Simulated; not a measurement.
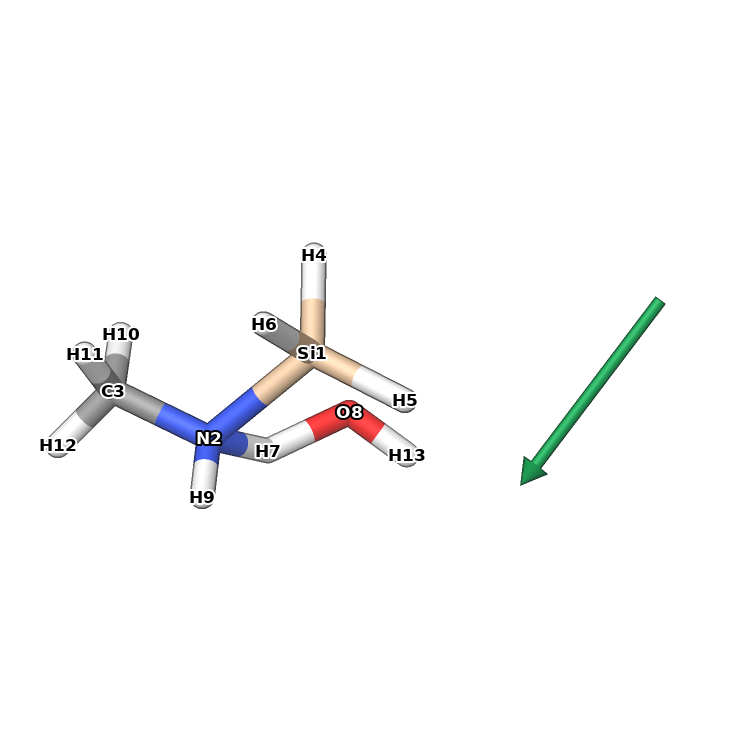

The arrow beside the molecule shows the direction of the dipole moment, from the negative to the positive end (its length means nothing). Computed geometry: PBE0-D4/def2-TZVP saddle-point search. Properties computed with RKS PBE0-D4/def2-TZVP.

### Estimate the dipole moment.

3.05 D; it points from the side of H4 to the side of H12 (the outermost atoms at the two ends).

The PBE0-D4/def2-TZVP vibrational analysis behind this (13 atoms in its input) took 5.9 min of wall time on 4 threads of Intel Xeon at 2.5 GHz. The host was shared, so the time is rough. The program was a development build.
